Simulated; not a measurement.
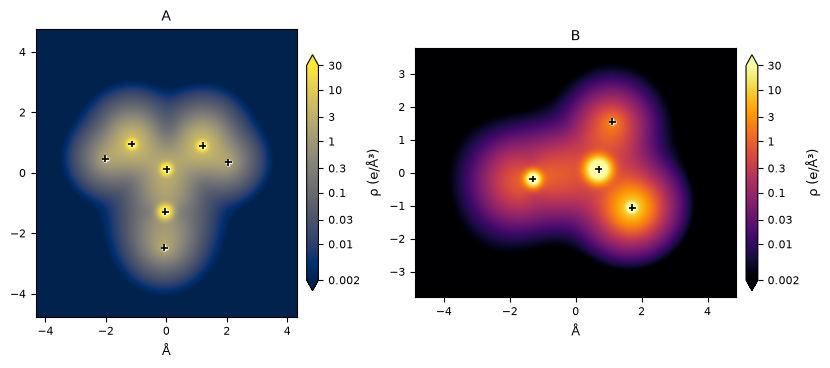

The electron density of 2 systems, each on a plane through atoms (crosses mark nuclei in the plane).

Method: RKS B3LYP/def2-SVP.

System 1: CH5BN2 (SMILES B=C(N)N), the plane of atoms N3, C2 and N4. 

```yaml
atoms:
  - { symbol: B, position_ang: [-0.6117, 1.3607, 0.0306] }
  - { symbol: C, position_ang: [-0.0122, 0.0867, 0.1782] }
  - { symbol: N, position_ang: [1.3748, -0.1730, 0.0351] }
  - { symbol: N, position_ang: [-0.7275, -1.0995, 0.4869] }
  - { symbol: H, position_ang: [-1.1164, 2.4249, -0.0960] }
  - { symbol: H, position_ang: [1.7998, -0.5076, 0.9029] }
  - { symbol: H, position_ang: [1.9083, 0.6019, -0.3501] }
  - { symbol: H, position_ang: [-0.6904, -1.7864, -0.2697] }
  - { symbol: H, position_ang: [-1.6877, -0.9431, 0.7816] }
```

System 2: B2H4OSi, the plane of atoms B2, Si3 and O4. 

```xyz
8

B    -1.2962    0.7977   -0.4679
B     0.1573    0.0877   -0.6698
Si    1.1195   -0.8460    0.8329
O     2.0525   -0.1099    1.8154
H    -1.3861    1.9427   -0.0890
H    -2.3312    0.1991   -0.6558
H     0.7464    0.1002   -1.7271
H     0.8562   -2.3214    0.9166
```

Match each panel to its system.

Answer. Panel A is system 1, CH5BN2: the plane holds B, C, N and H. C–B (1.42 Å): ρ at the midpoint is about 1.8 e/Å³. Panel B is system 2, B2H4OSi: the plane holds B, Si, O and H. Si–O (1.54 Å): ρ is about 1.4 e/Å³ halfway.

Of two timed runs behind this (B3LYP/def2-SVP relaxation; inputs of 8 to 9 atoms), the shorter took 31 s of wall time and the longer 32 s, on one thread of Arm Neoverse V1 or Arm Neoverse V2. Launch command: `dft run input.yaml --threads 1 --pin off --max-ram 2048MiB --backend cpu --events-out ev --progress --plain --runs-dir out`. The hosts were shared, and the program was a development build.
